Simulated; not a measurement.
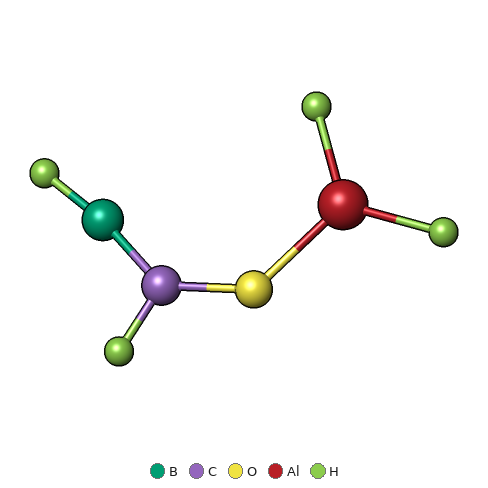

Computed geometry: PBE0-D4/def2-TZVP optimisation. No frequency run is at hand to confirm it as a minimum. Properties computed with RKS PBE0-D4/def2-TZVPP.

> Give the HOMO energy (Kohn–Sham orbital) at this level.

−5.86 eV.

> What is the LUMO energy (Kohn–Sham orbital)?

−1.73 eV.

> Estimate the dispersion correction.

−11.7 kJ/mol.

Timing: the PBE0-D4/def2-TZVPP run behind this (8 atoms in its input) took 2.6 s on 2 threads of Arm Neoverse V2. The host was shared, and the program was a development build.
